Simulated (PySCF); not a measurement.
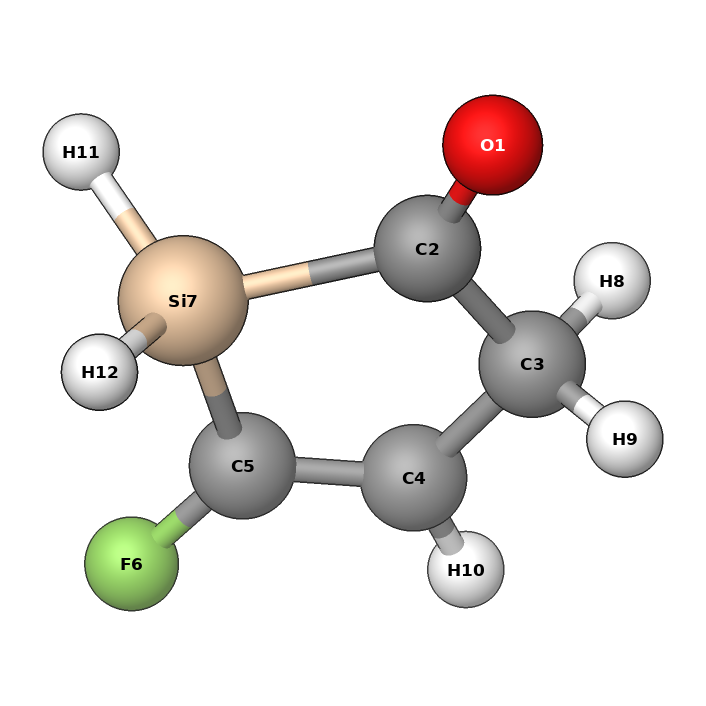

Computed geometry: PBE0-D3(BJ)/def2-SVP optimisation. No frequency run is at hand to confirm it as a minimum. Properties computed with delta-SCF UKS SCAN, pcX-1 on the ionised atom, pcseg-1 elsewhere, spin-free X2C (PySCF 2.14.0).

Give the core-electron binding energies (to vacuum; p and d levels without spin–orbit splitting) of O1 1s, C2 1s, C3 1s, C4 1s, C5 1s, F6 1s, Si7 1s, Si7 2p.

```json
{"atom": "O1", "level": "1s", "binding energy (eV)": "538.2"}
{"atom": "C2", "level": "1s", "binding energy (eV)": "293.3"}
{"atom": "C3", "level": "1s", "binding energy (eV)": "291.4"}
{"atom": "C4", "level": "1s", "binding energy (eV)": "290.9"}
{"atom": "C5", "level": "1s", "binding energy (eV)": "292.5"}
{"atom": "F6", "level": "1s", "binding energy (eV)": "693.1"}
{"atom": "Si7", "level": "1s", "binding energy (eV)": "1846.9"}
{"atom": "Si7", "level": "2p", "binding energy (eV)": "107.4"}
```

Cost: the PySCF run behind this (12 atoms in its input) took 56 s on one thread of Arm Neoverse V1, with a peak memory of 0.55 GiB. The host was shared, so the time is rough.
